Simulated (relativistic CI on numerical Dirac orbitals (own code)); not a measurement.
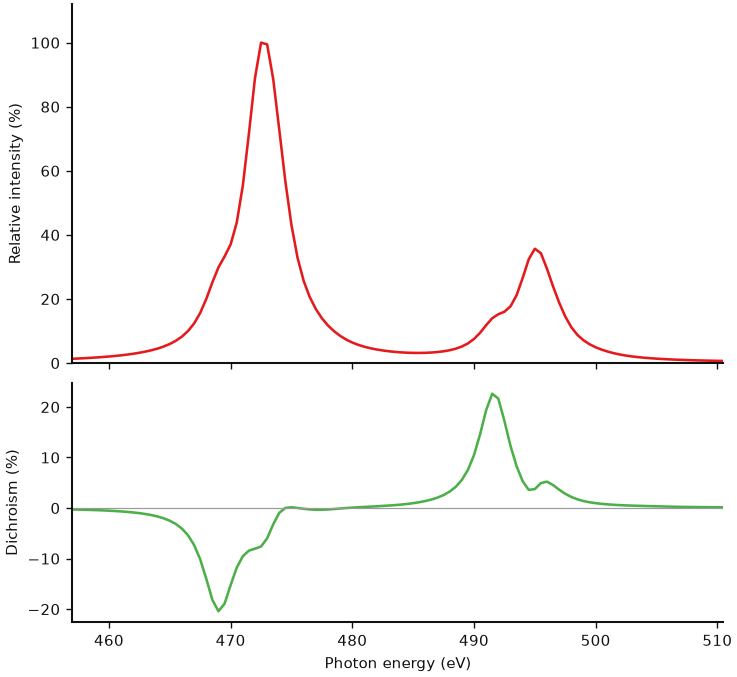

M₂,₃ X-ray absorption of Ru VI (Ru⁵⁺), [Kr] 4d³, in a field of Td symmetry with 10Dq = −32,350 cm⁻¹. Multiplet model: relativistic Dirac–Coulomb–Breit theory, one configuration a step, Slater integrals scaled by 0.7, 80 K, Voigt broadening (Lorentzian 3 eV, Gaussian 0.4 eV full widths), computed with a radial Dirac CI code. Dichroism is for the ground state at zero temperature, magnetised by an exchange field of 10 meV on Sz.

Question: Describe the spectrum.

Answer: The main maxima lie at 472.7 eV (100) and 495.1 eV (36), heights in % of the largest; the centroid is at 478.4 eV. The lower edge holds 0.74 of the intensity (branching ratio, edges parted at 488 eV), and the core spin-orbit splitting of the orbitals is 22.7 eV. The ground state has S = 0.52. The circular dichroism (Δm = −1 less Δm = +1) is largest at 491.5 eV, 23 % of the isotropic maximum; its integrals over the lower and upper edge are −0.042 and 0.046 of the sum over the three polarisations. The magnetised ground state has ⟨Lz⟩ = 0.18 and ⟨Sz⟩ = −0.50.

Limits of the model: free-ion energies, so absolute edge positions are off by a few eV from solids.
